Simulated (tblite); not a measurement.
# Geometry relaxation, with input and output: SiNH5S (part 1 of 2)

System: SiNH5S, SMILES N[SiH2]S.
Method: GFN2-xTB geometry optimisation, gas phase (tblite 0.8.0).

It belongs to a series of runs on one base structure; here: H on Si replaced by NH2.

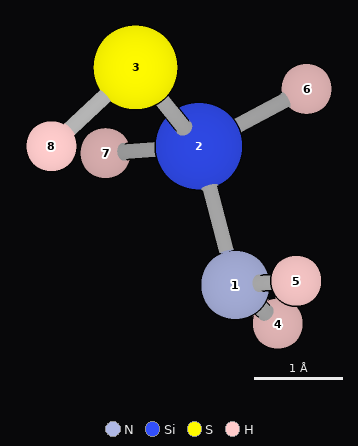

The structure as given in the input (ball-and-stick view, seen at a tilt; atoms are numbered from 1 in the order of the input).

**Summary**

```csv
quantity,value
outcome,converged
total energy,−285.3774 eV
hardware,"1 CPU thread, shared host"
peak memory,0.18 GiB
```

**The input**
```
{"job": {"kind": "relax", "xc": "GFN2-xTB", "basis": "xTB"}, "charge": 0, "multiplicity": 1}
N     -0.816100    -0.794300     0.330200
Si     0.158800     0.582700     0.207700
S      1.388700     0.236100    -1.483600
H     -1.525600    -0.628200     1.042300
H     -1.337600    -0.893000    -0.534500
H     -0.735000     1.733900     0.012000
H      0.966400     0.681000     1.448100
H      1.909500    -0.908700    -1.046800
```

The first line tells a small driver script what to run in tblite; the rest is the geometry in Å.

Command:
```bash
OMP_NUM_THREADS=1 python <driver script> task.json out
```

**What the program printed**
```
step      E/eV     max force
  0    -285.12395    1.651
  1    -285.17595    0.673
  2    -285.19819    0.518
  3    -285.23472    0.732
  4    -285.27116    0.881
  5    -285.31012    0.641
  6    -285.33747    0.440
  7    -285.35090    0.312
  8    -285.35600    0.305
  9    -285.36199    0.207
 10    -285.36565    0.154
 11    -285.36823    0.159
 12    -285.37052    0.184
 13    -285.37250    0.142
 14    -285.37360    0.097
 15    -285.37423    0.072
 16    -285.37485    0.091
 17    -285.37561    0.083
 18    -285.37612    0.058
 19    -285.37633    0.038
 20    -285.37643    0.031
 21    -285.37653    0.030
 22    -285.37661    0.023
 23    -285.37665    0.012
 24    -285.37666    0.011
 25    -285.37667    0.013
 26    -285.37669    0.021
 27    -285.37672    0.023
 28    -285.37675    0.017
 29    -285.37678    0.014
 30    -285.37681    0.019
 31    -285.37685    0.035
 32    -285.37692    0.049
 33    -285.37701    0.048
 34    -285.37708    0.027
 35    -285.37712    0.019
 36    -285.37715    0.017
 37    -285.37719    0.031
 38    -285.37725    0.039
 39    -285.37731    0.031
 40    -285.37735    0.014
 41    -285.37736    0.007
```

**Trajectory as extended XYZ (Å, eV, eV/Å), 42 frames, from step=0 to step=41**
```
8
Properties=species:S:1:pos:R:3:forces:R:3 step=0 energy=-285.12395
N    -0.8161   -0.7943    0.3302   -1.3870  -0.5070   0.1990
Si    0.1588    0.5827    0.2077    0.6410   1.2820   0.8190
S     1.3887    0.2361   -1.4836    0.3740  -0.0120  -0.3410
H    -1.5256   -0.6282    1.0423    0.1990  -0.5230  -0.0070
H    -1.3376   -0.8930   -0.5345    0.0130  -0.5200  -0.0180
H    -0.7350    1.7339    0.0120    0.4910   0.1500  -0.1570
H     0.9664    0.6810    1.4481   -0.2140  -0.0070  -0.4640
H     1.9095   -0.9087   -1.0468   -0.1170   0.1370  -0.0300
8
Properties=species:S:1:pos:R:3:forces:R:3 step=1 energy=-285.17595
N    -0.8359   -0.8015    0.3330    0.0780   0.3180  -0.0960
Si    0.1679    0.6010    0.2194   -0.0610   0.1130   0.3740
S     1.3940    0.2359   -1.4884    0.2110   0.0770  -0.1580
H    -1.5227   -0.6357    1.0422   -0.3500  -0.3960   0.4170
H    -1.3374   -0.9005   -0.5347   -0.1740  -0.4860  -0.2070
H    -0.7280    1.7360    0.0098    0.4020   0.2670  -0.1600
H     0.9633    0.6809    1.4415   -0.0140   0.0230  -0.1570
H     1.9079   -0.9067   -1.0472   -0.0910   0.0840  -0.0120
8
Properties=species:S:1:pos:R:3:forces:R:3 step=2 energy=-285.19819
N    -0.8401   -0.7981    0.3322    0.0210   0.4130  -0.0550
Si    0.1694    0.6080    0.2290   -0.1850  -0.1360  -0.0310
S     1.3991    0.2371   -1.4925    0.0740   0.1370   0.0050
H    -1.5279   -0.6444    1.0492   -0.2230  -0.4000   0.2430
H    -1.3403   -0.9108   -0.5383   -0.0930  -0.4120  -0.0630
H    -0.7193    1.7412    0.0065    0.3530   0.3200  -0.1530
H     0.9622    0.6813    1.4370    0.1210   0.0330   0.0580
H     1.9058   -0.9048   -1.0476   -0.0680   0.0460  -0.0050
8
Properties=species:S:1:pos:R:3:forces:R:3 step=3 energy=-285.23472
N    -0.8522   -0.7835    0.3307   -0.1420   0.3520  -0.0410
Si    0.1684    0.6180    0.2423   -0.2870  -0.3670  -0.5650
S     1.4089    0.2431   -1.4984   -0.1280   0.1970   0.2500
H    -1.5394   -0.6703    1.0646   -0.0190  -0.3530  -0.0380
H    -1.3463   -0.9385   -0.5441    0.0620  -0.2500   0.2210
H    -0.6953    1.7583   -0.0032    0.2710   0.3920  -0.1390
H     0.9641    0.6827    1.4318    0.2740   0.0300   0.3160
H     1.9008   -0.9004   -1.0482   -0.0310  -0.0010  -0.0040
8
Properties=species:S:1:pos:R:3:forces:R:3 step=4 energy=-285.27116
N    -0.8703   -0.7625    0.3281   -0.3100   0.1490   0.0350
Si    0.1634    0.6253    0.2488   -0.2470  -0.4030  -0.7440
S     1.4183    0.2531   -1.5009   -0.2600   0.1970   0.4040
H    -1.5527   -0.7063    1.0813    0.1890  -0.2520  -0.3030
H    -1.3518   -0.9747   -0.5464    0.1630  -0.0840   0.4100
H    -0.6627    1.7849   -0.0167    0.2110   0.4090  -0.1190
H     0.9705    0.6848    1.4305    0.2590   0.0050   0.3310
H     1.8943   -0.8952   -1.0492   -0.0060  -0.0210  -0.0120
8
Properties=species:S:1:pos:R:3:forces:R:3 step=5 energy=-285.31012
N    -0.8974   -0.7361    0.3256   -0.4090  -0.1350   0.0640
Si    0.1543    0.6292    0.2478   -0.1180  -0.2450  -0.5810
S     1.4260    0.2683   -1.4980   -0.3160   0.1340   0.4530
H    -1.5662   -0.7541    1.0970    0.3330  -0.0900  -0.4600
H    -1.3563   -1.0206   -0.5427    0.2290   0.0770   0.5060
H    -0.6185    1.8245   -0.0355    0.1940   0.3080  -0.0770
H     0.9810    0.6872    1.4319    0.0790  -0.0360   0.1220
H     1.8861   -0.8888   -1.0507    0.0090  -0.0140  -0.0280
8
Properties=species:S:1:pos:R:3:forces:R:3 step=6 energy=-285.33747
N    -0.9207   -0.7204    0.3242   -0.1860  -0.1800   0.0760
Si    0.1462    0.6283    0.2403   -0.0600  -0.0430  -0.2430
S     1.4264    0.2805   -1.4889   -0.2600   0.0500   0.3520
H    -1.5712   -0.7880    1.1016    0.2520   0.0110  -0.3260
H    -1.3561   -1.0511   -0.5326    0.1480   0.0780   0.3150
H    -0.5842    1.8566   -0.0498    0.2070   0.1460  -0.0350
H     0.9882    0.6880    1.4328   -0.1110  -0.0690  -0.1030
H     1.8805   -0.8844   -1.0523    0.0090   0.0080  -0.0360
8
Properties=species:S:1:pos:R:3:forces:R:3 step=7 energy=-285.35090
N    -0.9349   -0.7137    0.3244    0.1550  -0.0770   0.0210
Si    0.1397    0.6266    0.2325   -0.0770   0.0860   0.0540
S     1.4219    0.2883   -1.4771   -0.1490  -0.0110   0.1730
H    -1.5706   -0.8072    1.0995    0.0500   0.0380  -0.0330
H    -1.3540   -1.0677   -0.5220    0.0320  -0.0070   0.0400
H    -0.5601    1.8776   -0.0586    0.1990   0.0360  -0.0120
H     0.9895    0.6870    1.4306   -0.2130  -0.0850  -0.2120
H     1.8774   -0.8816   -1.0539    0.0020   0.0200  -0.0310
8
Properties=species:S:1:pos:R:3:forces:R:3 step=8 energy=-285.35600
N    -0.9400   -0.7100    0.3246    0.1850  -0.0820   0.0060
Si    0.1348    0.6278    0.2301   -0.0860   0.1270   0.1430
S     1.4180    0.2926   -1.4690   -0.0840  -0.0310   0.0590
H    -1.5706   -0.8184    1.0995    0.0180   0.0600   0.0450
H    -1.3529   -1.0784   -0.5167    0.0210  -0.0160  -0.0350
H    -0.5430    1.8901   -0.0640    0.1660   0.0120  -0.0050
H     0.9873    0.6853    1.4262   -0.2190  -0.0860  -0.1940
H     1.8755   -0.8796   -1.0552    0.0000   0.0170  -0.0200
8
Properties=species:S:1:pos:R:3:forces:R:3 step=9 energy=-285.36199
N    -0.9417   -0.7087    0.3252    0.1740  -0.0870   0.0110
Si    0.1271    0.6313    0.2294   -0.0980   0.1000   0.1530
S     1.4111    0.2965   -1.4583   -0.0050  -0.0370  -0.0820
H    -1.5691   -0.8282    1.0993   -0.0080   0.0750   0.1100
H    -1.3505   -1.0893   -0.5109    0.0140  -0.0220  -0.1080
H    -0.5213    1.9038   -0.0697    0.0920   0.0410  -0.0080
H     0.9797    0.6812    1.4176   -0.1620  -0.0760  -0.0770
H     1.8736   -0.8773   -1.0571   -0.0060   0.0080   0.0010
8
Properties=species:S:1:pos:R:3:forces:R:3 step=10 energy=-285.36565
N    -0.9378   -0.7117    0.3263    0.1170  -0.0990   0.0120
Si    0.1210    0.6349    0.2311   -0.0840   0.0290   0.0580
S     1.4058    0.2972   -1.4532    0.0200  -0.0250  -0.1340
H    -1.5669   -0.8293    1.0996   -0.0110   0.0690   0.1110
H    -1.3481   -1.0929   -0.5094    0.0220  -0.0130  -0.1010
H    -0.5094    1.9104   -0.0720    0.0270   0.0990  -0.0180
H     0.9714    0.6770    1.4112   -0.0800  -0.0620   0.0570
H     1.8730   -0.8762   -1.0581   -0.0120   0.0020   0.0150
8
Properties=species:S:1:pos:R:3:forces:R:3 step=11 energy=-285.36823
N    -0.9310   -0.7178    0.3275    0.0450  -0.0980   0.0260
Si    0.1161    0.6376    0.2328   -0.0420  -0.0320  -0.0520
S     1.4019    0.2960   -1.4524    0.0130  -0.0100  -0.1250
H    -1.5643   -0.8250    1.1006    0.0030   0.0500   0.0640
H    -1.3457   -1.0920   -0.5105    0.0280  -0.0060  -0.0590
H    -0.5044    1.9138   -0.0725   -0.0140   0.1420  -0.0270
H     0.9635    0.6728    1.4082   -0.0150  -0.0480   0.1510
H     1.8730   -0.8760   -1.0584   -0.0180   0.0020   0.0220
8
Properties=species:S:1:pos:R:3:forces:R:3 step=12 energy=-285.37052
N    -0.9233   -0.7259    0.3293   -0.0230  -0.0770   0.0230
Si    0.1114    0.6392    0.2334    0.0170  -0.0560  -0.1190
S     1.3986    0.2943   -1.4543   -0.0050  -0.0010  -0.0900
H    -1.5617   -0.8188    1.1022    0.0210   0.0220   0.0020
H    -1.3429   -1.0899   -0.5128    0.0330   0.0000   0.0090
H    -0.5018    1.9183   -0.0728   -0.0300   0.1360  -0.0270
H     0.9560    0.6680    1.4086    0.0110  -0.0340   0.1810
H     1.8728   -0.8759   -1.0581   -0.0250   0.0090   0.0220
8
Properties=species:S:1:pos:R:3:forces:R:3 step=13 energy=-285.37250
N    -0.9169   -0.7344    0.3312   -0.0510  -0.0190   0.0170
Si    0.1074    0.6399    0.2320    0.0690  -0.0380  -0.1150
S     1.3955    0.2928   -1.4579   -0.0190   0.0000  -0.0520
H    -1.5591   -0.8133    1.1040    0.0320  -0.0060  -0.0520
H    -1.3399   -1.0887   -0.5147    0.0260  -0.0060   0.0600
H    -0.4992    1.9256   -0.0739   -0.0190   0.0730  -0.0150
H     0.9492    0.6630    1.4121   -0.0060  -0.0230   0.1400
H     1.8721   -0.8755   -1.0575   -0.0300   0.0190   0.0180
8
Properties=species:S:1:pos:R:3:forces:R:3 step=14 energy=-285.37360
N    -0.9150   -0.7381    0.3323   -0.0200   0.0330  -0.0020
Si    0.1061    0.6399    0.2297    0.0770   0.0000  -0.0590
S     1.3939    0.2925   -1.4608   -0.0220  -0.0040  -0.0350
H    -1.5579   -0.8122    1.1049    0.0210  -0.0150  -0.0540
H    -1.3380   -1.0900   -0.5146    0.0140  -0.0140   0.0670
H    -0.4963    1.9321   -0.0755    0.0040  -0.0030   0.0000
H     0.9455    0.6599    1.4164   -0.0430  -0.0180   0.0700
H     1.8708   -0.8747   -1.0569   -0.0300   0.0220   0.0120
8
Properties=species:S:1:pos:R:3:forces:R:3 step=15 energy=-285.37423
N    -0.9149   -0.7386    0.3326    0.0220   0.0650  -0.0100
Si    0.1069    0.6399    0.2276    0.0590   0.0240  -0.0030
S     1.3930    0.2926   -1.4632   -0.0190  -0.0070  -0.0330
H    -1.5574   -0.8130    1.1048    0.0090  -0.0110  -0.0340
H    -1.3370   -1.0919   -0.5133    0.0020  -0.0230   0.0430
H    -0.4940    1.9360   -0.0766    0.0210  -0.0490   0.0090
H     0.9432    0.6582    1.4199   -0.0670  -0.0170   0.0190
H     1.8693   -0.8737   -1.0563   -0.0260   0.0180   0.0090
8
Properties=species:S:1:pos:R:3:forces:R:3 step=16 energy=-285.37485
N    -0.9144   -0.7377    0.3328    0.0470   0.0750  -0.0190
Si    0.1087    0.6403    0.2255    0.0300   0.0370   0.0410
S     1.3919    0.2926   -1.4661   -0.0140  -0.0070  -0.0300
H    -1.5567   -0.8140    1.1041    0.0020  -0.0020  -0.0080
H    -1.3361   -1.0943   -0.5113   -0.0010  -0.0270   0.0160
H    -0.4914    1.9388   -0.0775    0.0310  -0.0750   0.0130
H     0.9397    0.6562    1.4237   -0.0750  -0.0140  -0.0170
H     1.8675   -0.8725   -1.0556   -0.0200   0.0110   0.0050
8
Properties=species:S:1:pos:R:3:forces:R:3 step=17 energy=-285.37561
N    -0.9123   -0.7358    0.3327    0.0450   0.0660  -0.0220
Si    0.1115    0.6416    0.2232   -0.0050   0.0330   0.0690
S     1.3896    0.2922   -1.4706   -0.0080  -0.0040  -0.0220
H    -1.5553   -0.8146    1.1028    0.0050   0.0120   0.0190
H    -1.3345   -1.0974   -0.5084    0.0040  -0.0260  -0.0180
H    -0.4876    1.9410   -0.0784    0.0320  -0.0760   0.0110
H     0.9330    0.6530    1.4286   -0.0620  -0.0070  -0.0370
H     1.8646   -0.8706   -1.0546   -0.0110   0.0010  -0.0010
8
Properties=species:S:1:pos:R:3:forces:R:3 step=18 energy=-285.37612
N    -0.9097   -0.7340    0.3325    0.0120   0.0360  -0.0210
Si    0.1135    0.6432    0.2224   -0.0200   0.0130   0.0530
S     1.3873    0.2917   -1.4743   -0.0060   0.0000  -0.0080
H    -1.5537   -0.8141    1.1018    0.0140   0.0210   0.0300
H    -1.3329   -1.0996   -0.5063    0.0160  -0.0180  -0.0310
H    -0.4843    1.9413   -0.0787    0.0200  -0.0470   0.0050
H     0.9265    0.6501    1.4318   -0.0310   0.0000  -0.0230
H     1.8623   -0.8692   -1.0538   -0.0060  -0.0060  -0.0050
8
Properties=species:S:1:pos:R:3:forces:R:3 step=19 energy=-285.37633
N    -0.9083   -0.7330    0.3322   -0.0180   0.0130  -0.0130
Si    0.1140    0.6440    0.2229   -0.0150  -0.0060   0.0190
S     1.3860    0.2914   -1.4757   -0.0080   0.0020   0.0040
H    -1.5525   -0.8131    1.1016    0.0210   0.0210   0.0230
H    -1.3317   -1.1005   -0.5059    0.0220  -0.0120  -0.0280
H    -0.4827    1.9406   -0.0787    0.0060  -0.0150  -0.0010
H     0.9230    0.6488    1.4326   -0.0050   0.0030   0.0040
H     1.8613   -0.8688   -1.0536   -0.0050  -0.0060  -0.0070
8
Properties=species:S:1:pos:R:3:forces:R:3 step=20 energy=-285.37643
N    -0.9083   -0.7324    0.3318   -0.0290   0.0010  -0.0100
Si    0.1137    0.6443    0.2235   -0.0050  -0.0120  -0.0030
S     1.3854    0.2914   -1.4759   -0.0090   0.0010   0.0100
H    -1.5516   -0.8124    1.1021    0.0210   0.0170   0.0140
H    -1.3309   -1.1011   -0.5064    0.0230  -0.0080  -0.0180
H    -0.4819    1.9401   -0.0788   -0.0020   0.0020  -0.0040
H     0.9217    0.6484    1.4328    0.0060   0.0040   0.0190
H     1.8609   -0.8688   -1.0537   -0.0050  -0.0050  -0.0080
8
Properties=species:S:1:pos:R:3:forces:R:3 step=21 energy=-285.37653
N    -0.9089   -0.7316    0.3312   -0.0290  -0.0060  -0.0040
Si    0.1133    0.6443    0.2241    0.0060  -0.0130  -0.0190
S     1.3846    0.2914   -1.4759   -0.0090   0.0000   0.0140
H    -1.5505   -0.8117    1.1030    0.0150   0.0100   0.0020
H    -1.3296   -1.1022   -0.5072    0.0180  -0.0050  -0.0070
H    -0.4808    1.9399   -0.0790   -0.0090   0.0140  -0.0040
H     0.9206    0.6482    1.4333    0.0120   0.0040   0.0260
H     1.8604   -0.8688   -1.0540   -0.0050  -0.0030  -0.0090
8
Properties=species:S:1:pos:R:3:forces:R:3 step=22 energy=-285.37661
N    -0.9102   -0.7305    0.3304   -0.0150  -0.0070  -0.0010
Si    0.1131    0.6442    0.2244    0.0120  -0.0060  -0.0180
S     1.3839    0.2916   -1.4759   -0.0060  -0.0010   0.0140
H    -1.5493   -0.8113    1.1040    0.0050   0.0030  -0.0070
H    -1.3282   -1.1039   -0.5081    0.0100  -0.0040   0.0030
H    -0.4796    1.9401   -0.0795   -0.0100   0.0150  -0.0030
H     0.9198    0.6480    1.4344    0.0100   0.0030   0.0210
H     1.8596   -0.8688   -1.0545   -0.0050  -0.0040  -0.0090
```

Timing: the GFN2-xTB geometry optimisation behind this (8 atoms in its input) took 0.23 s of wall time on one thread of Arm Neoverse N1. The machine was shared with other jobs.
